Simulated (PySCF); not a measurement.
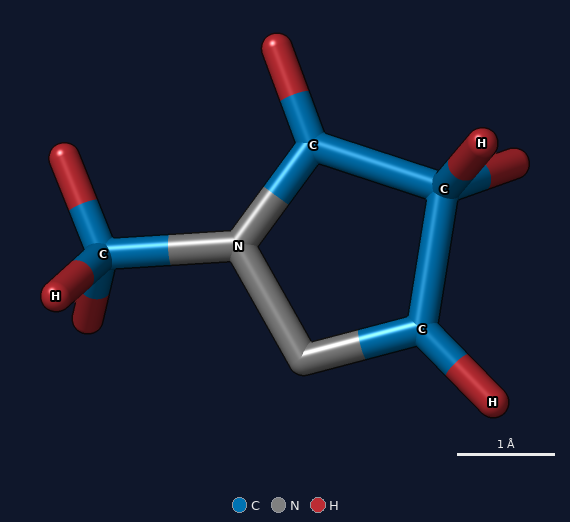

Fig. 1: The input geometry (stick view, seen at a tilt). Bond lengths as drawn: C–C 1.47 to 1.49 Å, C–H 1.09 to 1.11 Å, C–N 1.28 to 1.45 Å and N–N 1.39 Å.

## Run report: C4H7N2 (charge +1), excited-state calculation

The run: excited-state calculation of C4H7N2, charge +1, SMILES C[N+]1=CCC=N1. Method and program: TDDFT CAM-B3LYP/def2-SVPD, vertical, gas phase, core orbitals frozen in the response (PySCF 2.14.0).

The geometry comes from this level: PBE0-D3(BJ)/def2-SVP.

**The input**
```
{"job": {"kind": "uv", "xc": "CAM-B3LYP", "basis": "def2-SVPD", "nstates": 6, "ntriplets": 0}, "charge": 1, "multiplicity": 1}
C      1.859117     0.161896     0.102337
N      0.412660     0.074764     0.059110
C     -0.351338    -0.949109     0.257465
C     -1.745716    -0.506096     0.098963
C     -1.527700     0.930362    -0.216197
N     -0.284236     1.246854    -0.234579
H      2.138589     0.895881     0.870543
H      2.213355     0.515661    -0.875517
H      2.277962    -0.823536     0.334729
H      0.039566    -1.940225     0.498201
H     -2.279943    -1.058392    -0.699321
H     -2.295112     1.681517    -0.418820
H     -2.349451    -0.669720     1.013674
```

The first line tells a small driver script what to run in PySCF; the rest is the geometry in Å.

Command:
```bash
OMP_NUM_THREADS=1 python <driver script> task.json out
```

**Log**
```
coarse grid: 10808 points
cycle   1  E = -265.4233715973  dE =  1.383e+00  |g| = 4.488e-01  |ddm| = 5.960e+00
cycle   2  E = -265.4298091483  dE = -6.438e-03  |g| = 4.798e-01  |ddm| = 1.413e+00
cycle   3  E = -265.4760587990  dE = -4.625e-02  |g| = 7.084e-02  |ddm| = 7.446e-01
cycle   4  E = -265.4768624797  dE = -8.037e-04  |g| = 3.544e-02  |ddm| = 1.563e-01
cycle   5  E = -265.4771267523  dE = -2.643e-04  |g| = 1.007e-02  |ddm| = 4.970e-02
cycle   6  E = -265.4771467842  dE = -2.003e-05  |g| = 3.941e-03  |ddm| = 2.542e-02
cycle   7  E = -265.4771504991  dE = -3.715e-06  |g| = 9.871e-04  |ddm| = 7.602e-03
final grid: 104424 points
cycle   8  E = -265.5223671473  dE = -2.741e-05  |g| = 2.894e-03  |ddm| = 6.390e-02
cycle   9  E = -265.5223677869  dE = -6.396e-07  |g| = 2.641e-03  |ddm| = 1.150e-02
cycle  10  E = -265.5223693578  dE = -1.571e-06  |g| = 5.649e-04  |ddm| = 3.867e-03
cycle  11  E = -265.5223694216  dE = -6.371e-08  |g| = 2.302e-04  |ddm| = 8.222e-04
cycle  12  E = -265.5223694318  dE = -1.027e-08  |g| = 6.324e-05  |ddm| = 3.744e-04
cycle  13  E = -265.5223694327  dE = -8.668e-10  |g| = 2.016e-05  |ddm| = 1.295e-04
```

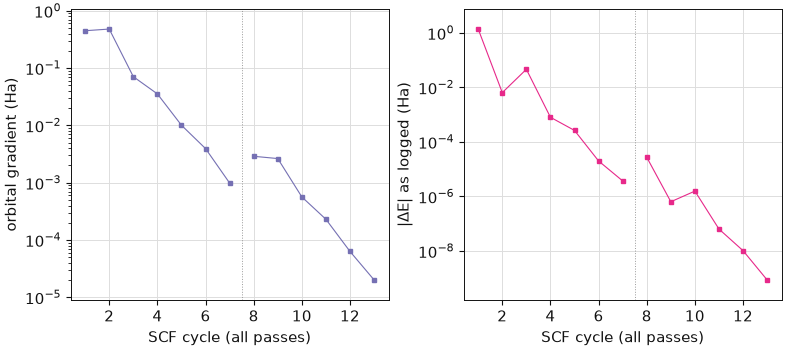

Fig. 2: Convergence of the self-consistent field: orbital gradient and size of the energy change against the SCF cycle. The dotted line marks the change from a coarse to the final integration grid. The first 7 cycles use a coarse grid, the final grid takes over at cycle 8, and the field converges after 13 cycles in all.

```
converged SCF energy = -265.5223694327

Static polarisability (au): isotropic 53.661, principal 37.691 54.989 68.304

Singlet excitations
state   eV       nm        f      main configurations
  1   5.3209    233.0   0.00008   H-1->L 0.97
  2   5.9018    210.1   0.06924   H->L 0.97
  3   7.0589    175.6   0.00448   H-1->L+1 0.96
  4   7.4771    165.8   0.06340   H-2->L 0.73, H->L+1 0.24
  5   7.8161    158.6   0.00007   H-3->L 0.63, H-4->L 0.35
  6   8.3988    147.6   0.43500   H->L+1 0.69, H-2->L 0.22
```

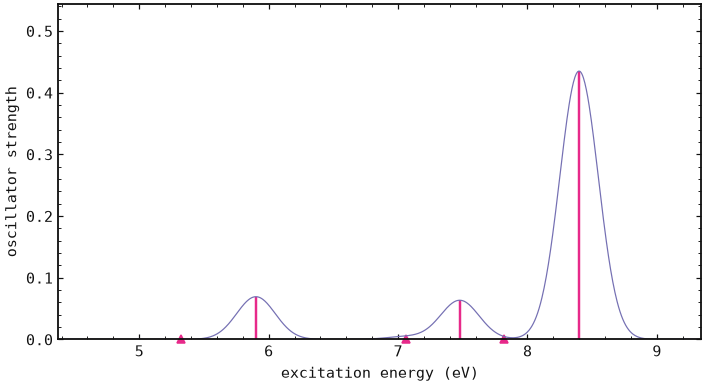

Fig. 3: Computed excitations as sticks (degenerate states added up, dark ones marked on the axis), with a Gaussian envelope of 0.35 eV full width at half maximum, scaled to the tallest. Of the 6 states the lowest lies at 5.32 eV (f = 0.000); the strongest line is at 8.40 eV, or 148 nm (f = 0.435).

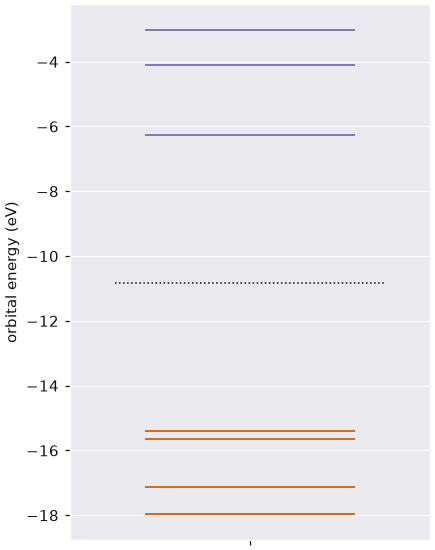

Fig. 4: Orbital energies near the frontier; the dotted line parts filled from empty levels, and levels within 0.02 eV of each other stand side by side. Highest filled −15.39 eV, lowest empty −6.25 eV, 9.14 eV apart.

**Summary**

| quantity | value |
| --- | --- |
| outcome | converged |
| total energy | −265.522369 hartree |
| HOMO | −15.39 eV |
| LUMO | −6.25 eV |
| mean polarisability | 53.66 a.u. |
| lowest excitation | 5.32 eV |
| hardware | 1 CPU thread, shared host |
| wall time | 18 s |
| peak memory | 0.89 GiB |

Hardware used: one thread of Arm Neoverse V1. The machine was shared with other jobs.
